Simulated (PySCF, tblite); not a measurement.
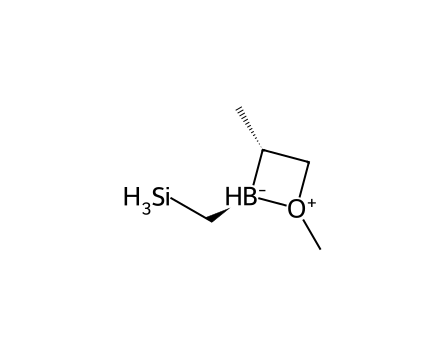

Skeletal drawing of a molecule.

**Give its SMILES.**

C[C@@H]1C[O+](C)[B@H-]1C[SiH3]

**Give the formula, hydrogens included.**

C5H15BOSi.

**An optimisation with GFN2-xTB gave a structure of which point group?**

C1.

More results for the same structure follow; atom numbers are the same in all pictures, views and colours differ. The computed structure is the end point of a GFN2-xTB optimisation. A GFN2-xTB frequency run at this geometry shows a minimum.

Geometry

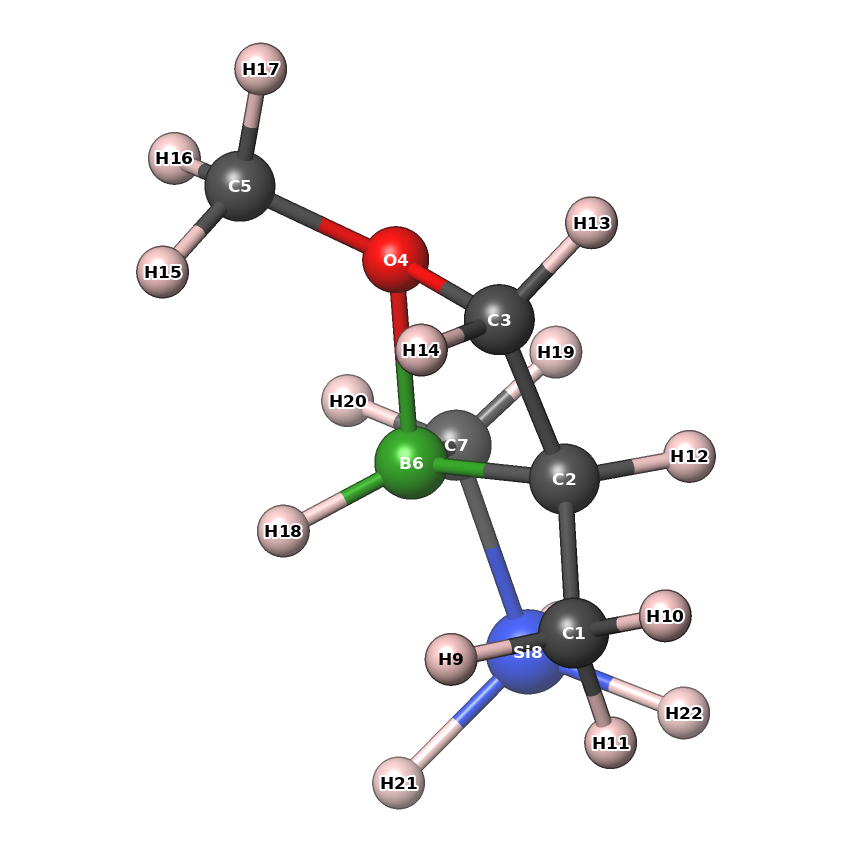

C7 lies behind B6. The molecule seen a little off the B6–C7 bond, B6 in front. Atoms fade into the background with distance from the viewer. A GFN2-xTB frequency run at this geometry shows a minimum.

**What is the torsion angle O4–B6–C7–Si8? The sign is positive where the front bond must turn clockwise to cover the back bond.**

166°, antiperiplanar (anti). The bonds about B6–C7 are staggered.

Ring current

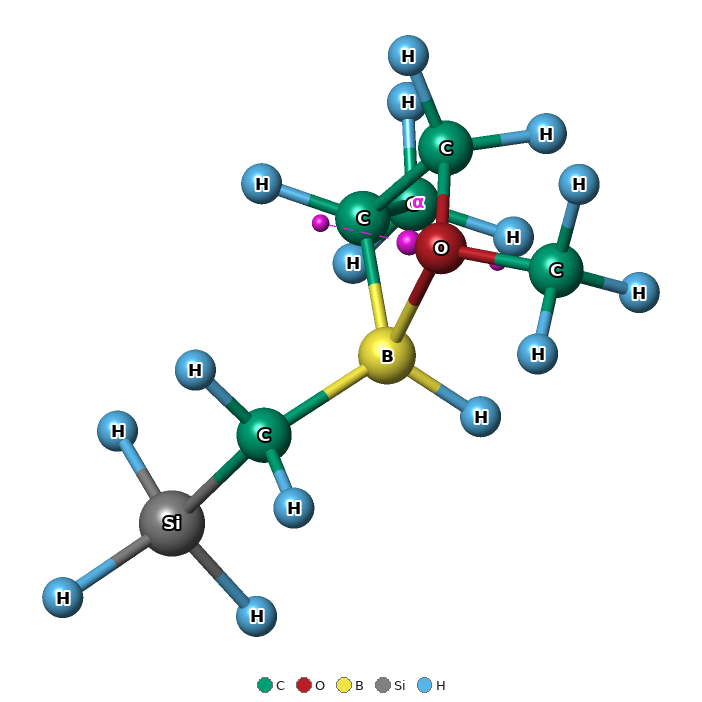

The small points mark where nucleus-independent chemical shifts (NICS) were computed: at the centre of each lettered ring and 1 Å above and below it. A GFN2-xTB frequency run at this geometry shows a minimum. Level of theory: GIAO PBE0/pcSseg-1 NMR shielding, non-relativistic, gas phase (PySCF 2.14.0).

Give NICS(0), NICS(1) and the out-of-plane component NICS(1)zz for each ring (means of the two sides).

| ring | members | NICS(0) | NICS(1) | NICS(1)zz |
| --- | --- | --- | --- | --- |
| α | C2BO | −7.4 | −1.3 | 2.3 |

Values in ppm.

Electronic properties

A GFN2-xTB frequency run at this geometry shows a minimum. Level of theory: PBE0/pcSseg-1, gas phase (PySCF 2.14.0).

What does the calculation give?

- dipole moment: 4.19 D
- HOMO energy (Kohn–Sham orbital): −7.43 eV
- LUMO energy (Kohn–Sham orbital): 0.91 eV
- HOMO–LUMO gap: 8.34 eV

NMR shielding

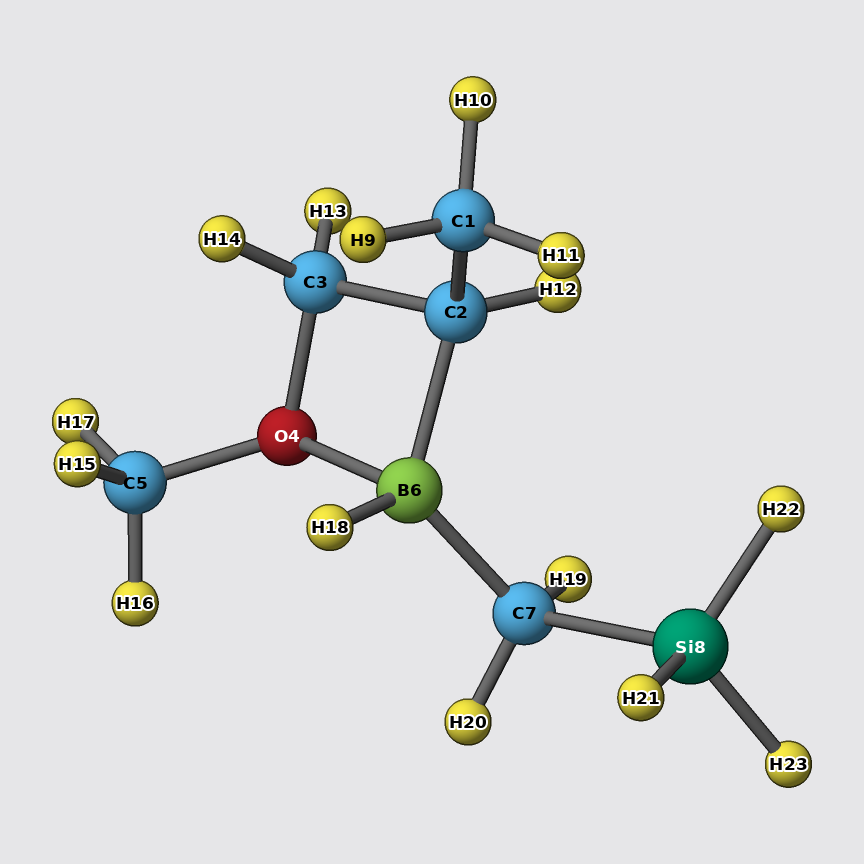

The questions are on isotropic NMR shieldings of the C atoms. A GFN2-xTB frequency run at this geometry shows a minimum. Properties computed with GIAO PBE0/pcSseg-1 NMR shielding, non-relativistic, gas phase (PySCF 2.14.0).

Give the isotropic NMR shieldings of the C atoms atom by atom.

| atom | σ (ppm) |
| --- | --- |
| C1 | 166.9 |
| C2 | 161.0 |
| C3 | 98.1 |
| C5 | 123.6 |
| C7 | 181.5 |

Charges

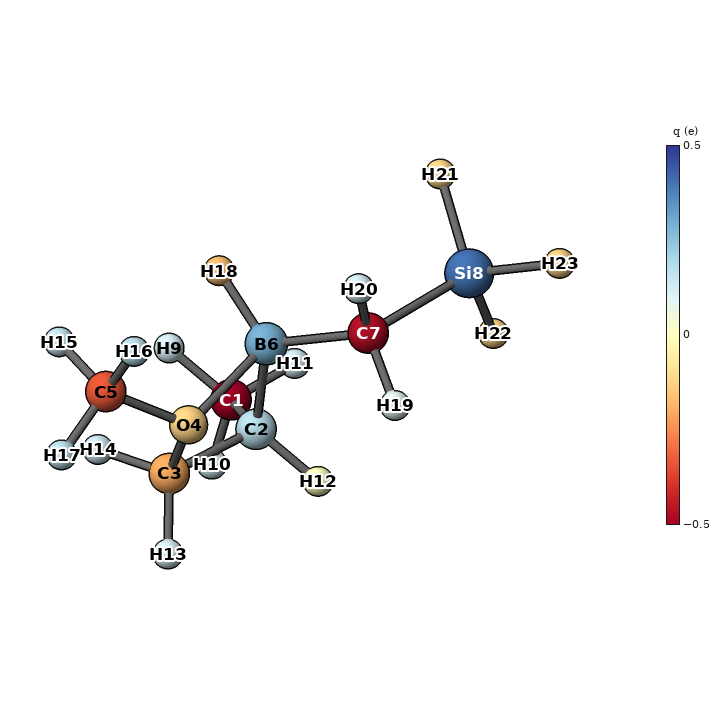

Atoms are coloured by their ESP-fitted charges. A GFN2-xTB frequency run at this geometry shows a minimum. Properties computed with PBE0/pcSseg-1, gas phase (PySCF 2.14.0).

**Which atom carries the highest charge (most positive or least negative)?**

Si8 (0.40 e).

**And the lowest?**

C1 (−0.50 e).

Give the ESP-fitted charges atom by atom.

```csv
atom,value (e)
C1,−0.50
C2,0.17
C3,−0.20
O4,−0.12
C5,−0.33
B6,0.29
C7,−0.46
Si8,0.40
H9,0.11
H10,0.11
H11,0.12
H12,0.00
H13,0.12
H14,0.13
H15,0.14
H16,0.17
H17,0.16
H18,−0.16
H19,0.08
H20,0.11
H21,−0.12
H22,−0.12
H23,−0.12
```

The geometry is semi-empirical. Around B, Si such bond lengths and angles can be off by a tenth of an ångström or more and by several degrees, and values that hang on the shape move with them.

Wall time with 23 atoms in the input: PBE0/pcSseg-1 NMR shielding in PySCF, 82 s, on one thread of Arm Neoverse N1. Time covers all that its run computed. The hosts were shared with other jobs, which can slow a run.
